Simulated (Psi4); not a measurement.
SiSbH3ClF: single-point calculation

System: SiSbH3ClF.
Method: PBE/def2-TZVPP, RKS, dispersion D4, core potentials def2 (Psi4 1.11).

The geometry was optimised with PBE0/def2-TZVP.

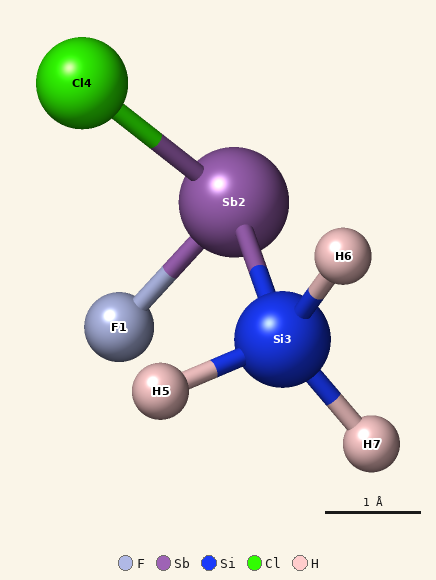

*The structure as given in the input (ball-and-stick view, seen at a tilt; atoms are numbered from 1 in the order of the input). Sticks mark near contacts.*

Bond lengths as drawn: Cl–Sb 2.35 Å, F–Sb 1.92 Å, H–Si 1.48 to 1.49 Å and Sb–Si 2.61 Å.

### The input (job.dat)
```
memory 4400 mb

molecule molecule1 {
  0 1
  F     -1.319226    -1.997108    -0.248547
  Sb    -1.285596    -0.545147     1.005585
  Si     0.351054     0.837999    -0.477215
  Cl     0.490420    -1.343848     2.317823
  H      1.404177    -0.082063    -0.969914
  H      0.937402     1.915936     0.361692
  H     -0.391735     1.446184    -1.612969
  units angstrom
  symmetry c1
}

set {
  reference rks
  scf_type df
  dft_radial_points 99
  dft_spherical_points 590
}

E = energy('pbe-d4/def2-TZVPP')
```

Machine: 2 threads of AMD EPYC (Zen 3), 192 GiB of memory available, shared host.

Command:
```bash
psi4 -n 2 job.dat job.out
```

### Output
```
Psi4 1.11 release

   => Loading Basis Set <=

    Name: DEF2-TZVPP
    Role: ORBITAL
    Keyword: BASIS

    !!!  WARNING: ECP capability is in beta. Please check occupations closely.  !!!

   => PBE-D4(BJ,EEQ)ATM: Empirical Dispersion <=

        a1 =       0.385750
        a2 =       4.806885
       alp =      16.000000
        s6 =       1.000000
        s8 =       0.959481
        s9 =       1.000000
        ga =       3.000000
        gc =       2.000000
        wf =       6.000000

         ---------------------------------------------------------
                                   SCF
                              RKS Reference
                        2 Threads,   4196 MiB Core
         ---------------------------------------------------------

  ==> Geometry <==

    Molecular point group: c1
    Full point group: C1

    Geometry (in Angstrom), charge = 0, multiplicity = 1:

       Center              X                  Y                   Z               Mass
    ------------   -----------------  -----------------  -----------------  -----------------
         F           -0.583035081480    -1.394330566158    -1.134143699172    18.998403162730
         SB          -0.549405081480     0.057630433842     0.119988300828   120.903812000000
         SI           1.087244918520     1.440776433842    -1.362811699172    27.976926534650
         CL           1.226610918520    -0.741070566158     1.432226300828    34.968852682000
         H            2.140367918520     0.520714433842    -1.855510699172     1.007825032230
         H            1.673592918520     2.518713433842    -0.523904699172     1.007825032230
         H            0.344455918520     2.048961433842    -2.498565699172     1.007825032230

  Running in c1 symmetry.

  Rotational constants: A =      0.08105  B =      0.06239  C =      0.04618 [cm^-1]
  Rotational constants: A =   2429.93256  B =   1870.50199  C =   1384.32005 [MHz]
  Nuclear repulsion =  328.283407766577341

  Charge       = 0
  Multiplicity = 1
  Electrons    = 66
  Nalpha       = 33
  Nbeta        = 33

  ==> Algorithm <==

  SCF Algorithm Type is DF.
  DIIS enabled.
  MOM disabled.
  Fractional occupation disabled.
  Guess Type is SAD.
  Energy threshold   = 1.00e-06
  Density threshold  = 1.00e-06
  Integral threshold = 1.00e-12

  ==> Primary Basis <==

  Basis Set: DEF2-TZVPP
    Blend: DEF2-TZVPP
    Number of shells: 73
    Number of basis functions: 207
    Number of Cartesian functions: 236
    Spherical Harmonics?: true
    Max angular momentum: 3

  Core potential: DEF2-TZVPP
    Number of shells: 4
    Number of ECP primitives: 18
    Number of ECP core electrons: 28
    Max angular momentum: 3

  ==> DFT Potential <==

   => LibXC <=

    Version 7.1.2

   => Composite Functional: PBE-D4BJEEQATM <=

    PBE GGA Exchange-Correlation Functional

    Deriv               =              1
    GGA                 =           TRUE
    Meta                =          FALSE

    Exchange Hybrid     =          FALSE
    MP2 Hybrid          =          FALSE

   => Exchange Functionals <=

    1.0000     XC_GGA_X_PBE

   => Correlation Functionals <=

    1.0000     XC_GGA_C_PBE

   => LibXC Density Thresholds  <==

    XC_GGA_C_PBE:  1.00E-12
    XC_GGA_X_PBE:  1.00E-15

   => Molecular Quadrature <=

    Radial Scheme          =       TREUTLER
    Pruning Scheme         =           NONE
    Nuclear Scheme         =       TREUTLER

    Blocking Scheme        =         OCTREE
    BS radius alpha        =              1
    Pruning alpha          =              1
    Radial Points          =             99
    Spherical Points       =            590
    Total Points           =         387863
    Total Blocks           =           2815
    Max Points             =            256
    Max Functions          =            189
    Weights Tolerance      =       1.00E-15

   => Loading Basis Set <=

    Name: (DEF2-TZVPP AUX)
    Role: JKFIT
    Keyword: DF_BASIS_SCF

  ==> Integral Setup <==

  DFHelper Memory: AOs need 0.189 GiB; user supplied 1.635 GiB.
  SCF_SUBTYPE=INCORE selected. In-core MEM_DF algorithm will be used.
  Using in-core AOs.

  ==> MemDFJK: Density-Fitted J/K Matrices <==

    J tasked:                   Yes
    K tasked:                    No
    wK tasked:                   No
    Memory [MiB]:              1674
    Algorithm:                 Core
    Schwarz Cutoff:           1E-12
    Mask sparsity (%):       9.5451
    Fitting Condition:        1E-10

   => Auxiliary Basis Set <=

  Basis Set: (DEF2-TZVPP AUX)
    Blend: DEF2-UNIVERSAL-JKFIT
    Number of shells: 165
    Number of basis functions: 605
    Number of Cartesian functions: 772
    Spherical Harmonics?: true
    Max angular momentum: 5

  Cached 100.0% of DFT collocation blocks in 1.438 [GiB].

  Minimum eigenvalue in the overlap matrix is 2.4105715797E-03.
  Reciprocal condition number of the overlap matrix is 4.5961045129E-04.
    Using symmetric orthogonalization.

  ==> Pre-Iterations <==

  SCF Guess: Superposition of Atomic Densities via on-the-fly atomic UHF (no occupation information).

   -------------------------
    Irrep   Nso     Nmo
   -------------------------
     A        207     207
   -------------------------
    Total     207     207
   -------------------------

  ==> Iterations <==

                           Total Energy        Delta E     RMS |[F,P]|

   @DF-RKS iter SAD: -1089.64869961214799   -1.08965e+03   0.00000e+00
   @DF-RKS iter   1: -1090.75508323892132   -1.10638e+00   5.36605e-03 ADIIS/DIIS
   @DF-RKS iter   2: -1089.91958183870224    8.35501e-01   8.70792e-03 ADIIS/DIIS
   @DF-RKS iter   3: -1091.20646349130357   -1.28688e+00   2.48722e-03 ADIIS/DIIS
   @DF-RKS iter   4: -1091.27289378462592   -6.64303e-02   1.39242e-03 ADIIS/DIIS
   @DF-RKS iter   5: -1091.29807878531028   -2.51850e-02   3.19717e-04 ADIIS/DIIS
   @DF-RKS iter   6: -1091.30015096432317   -2.07218e-03   9.26933e-05 DIIS
   @DF-RKS iter   7: -1091.30035899079530   -2.08026e-04   3.44914e-05 DIIS
   @DF-RKS iter   8: -1091.30037890031531   -1.99095e-05   8.18290e-06 DIIS
   @DF-RKS iter   9: -1091.30038026201692   -1.36170e-06   3.14174e-06 DIIS
   @DF-RKS iter  10: -1091.30038047612265   -2.14106e-07   5.21843e-07 DIIS
  Energy and wave function converged.

  ==> Post-Iterations <==

   Electrons on quadrature grid:
      Ntotal   =   66.0000037322 ; deviation = 3.732e-06

    Orbital Energies [Eh]
    ---------------------

    Doubly Occupied:

       1A   -100.654766     2A    -65.413026     3A    -24.229682
       4A     -9.169199     5A     -6.990181     6A     -6.983972
       7A     -6.982977     8A     -5.548778     9A     -5.062538
      10A     -3.819750    11A     -3.817952    12A     -3.811042
      13A     -3.473062    14A     -3.471794    15A     -3.471521
      16A     -1.266079    17A     -1.259865    18A     -1.254528
      19A     -1.253404    20A     -1.251784    21A     -1.039812
      22A     -0.744594    23A     -0.542804    24A     -0.482037
      25A     -0.383385    26A     -0.360304    27A     -0.355549
      28A     -0.329453    29A     -0.327423    30A     -0.310911
      31A     -0.296871    32A     -0.289739    33A     -0.230858

    Virtual:

      34A     -0.097110    35A     -0.089593    36A     -0.044460
      37A      0.006526    38A      0.009842    39A      0.011869
      40A      0.080381    41A      0.088265    42A      0.103292
      43A      0.109336    44A      0.118246    45A      0.127920
      46A      0.145779    47A      0.147520    48A      0.182016
      49A      0.188885    50A      0.219671    51A      0.249673
      52A      0.256017    53A      0.266750    54A      0.279908
      55A      0.300805    56A      0.311317    57A      0.331156
      58A      0.353532    59A      0.369094    60A      0.378619
      61A      0.393142    62A      0.423940    63A      0.428184
      64A      0.454648    65A      0.460593    66A      0.494740
      67A      0.508661    68A      0.569495    69A      0.575179
      70A      0.595386    71A      0.625115    72A      0.629085
      73A      0.652046    74A      0.677022    75A      0.695521
      76A      0.715233    77A      0.761705    78A      0.764943
      79A      0.777593    80A      0.785865    81A      0.794573
      82A      0.817456    83A      0.842390    84A      0.846260
      85A      0.870919    86A      0.909253    87A      0.914426
      88A      0.925918    89A      0.945284    90A      1.016593
      91A      1.055146    92A      1.085066    93A      1.101748
      94A      1.110632    95A      1.152622    96A      1.179048
      97A      1.188154    98A      1.201034    99A      1.203071
     100A      1.210631   101A      1.239504   102A      1.266798
     103A      1.305644   104A      1.310637   105A      1.321041
     106A      1.339243   107A      1.365159   108A      1.384626
     109A      1.441271   110A      1.548914   111A      1.558397
     112A      1.662916   113A      1.678159   114A      1.761866
     115A      1.777002   116A      1.778864   117A      1.804634
     118A      1.910049   119A      1.918470   120A      1.983488
     121A      1.998733   122A      2.001026   123A      2.004623
     124A      2.008997   125A      2.047471   126A      2.070288
     127A      2.098325   128A      2.147494   129A      2.168808
     130A      2.219819   131A      2.304862   132A      2.330439
     133A      2.407741   134A      2.432052   135A      2.506312
     136A      2.506938   137A      2.521245   138A      2.561270
     139A      2.579889   140A      2.670581   141A      2.687879
     142A      2.708621   143A      3.058378   144A      3.109319
     145A      3.113138   146A      3.152549   147A      3.163427
     148A      3.228647   149A      3.241185   150A      3.258537
     151A      3.283717   152A      3.360608   153A      3.363913
     154A      3.450381   155A      3.471817   156A      3.486410
     157A      3.563022   158A      3.607402   159A      3.665917
     160A      3.669449   161A      3.703329   162A      3.837511
     163A      3.840052   164A      3.852817   165A      3.889972
     166A      3.929021   167A      4.007936   168A      4.012427
     169A      4.310264   170A      4.419971   171A      4.421960
     172A      4.516510   173A      4.527422   174A      4.582156
     175A      5.102044   176A      5.135027   177A      6.302939
     178A      6.597979   179A      6.614250   180A      6.740871
     181A      6.745063   182A      6.750678   183A      6.751217
     184A      6.761022   185A      6.763340   186A      6.780724
     187A      7.889407   188A      7.902278   189A      7.969427
     190A      7.977147   191A      8.028119   192A      8.134198
     193A      8.147445   194A      8.283571   195A      8.292090
     196A      8.528875   197A     10.522615   198A     10.546184
     199A     10.734226   200A     11.787076   201A     24.709497
     202A     39.019524   203A     39.055678   204A     39.071657
     205A     39.940977   206A     56.387396   207A    112.764256

    Final Occupation by Irrep:
              A
    DOCC [    33 ]
    NA   [    33 ]
    NB   [    33 ]

  @DF-RKS Final Energy: -1091.30038047612265

   => Energetics <=

    Nuclear Repulsion Energy =            328.2834077665773407
    One-Electron Energy =               -2253.1242425583122895
    Two-Electron Energy =                 913.2709657124875093
    DFT Exchange-Correlation Energy =     -79.7231015647745949
    Empirical Dispersion Energy =          -0.0074098321005461
    VV10 Nonlocal Energy =                  0.0000000000000000
    Total Energy =                      -1091.3003804761226547

Computation Completed

Properties will be evaluated at   0.000000,   0.000000,   0.000000 [a0]

Properties computed using the SCF density matrix

 Multipole Moments:

 ------------------------------------------------------------------------------------
     Multipole            Electronic (a.u.)      Nuclear  (a.u.)        Total (a.u.)
 ------------------------------------------------------------------------------------

 L = 1.  Multiply by 2.5417464519 to convert [e a0] to [Debye]
 Dipole X            :        -42.6800915           42.2327307           -0.4473608
 Dipole Y            :         -1.7399205            2.7166412            0.9767208
 Dipole Z            :         13.3433948          -13.3359109            0.0074839
 Magnitude           :                                                    1.0743236

 ------------------------------------------------------------------------------------

	total time  =         19 seconds =       0.32 minutes

    Psi4 run time: 0:00:19.75
```

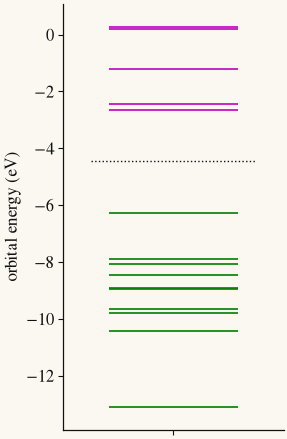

*Orbital energies near the frontier; the dotted line parts filled from empty levels, and levels within 0.02 eV of each other stand side by side.*

Highest filled −6.28 eV, lowest empty −2.64 eV, 3.64 eV apart.

### Summary

| quantity | value |
| --- | --- |
| outcome | converged |
| total energy | −1091.300380 hartree |
| dispersion energy | −0.007410 hartree |
| basis functions | 207 |
| HOMO | −6.28 eV |
| LUMO | −2.64 eV |
| dipole moment | 2.73 D |
| wall time | 22 s (CPU time 66 s) |
| peak memory | 1.9 GiB |
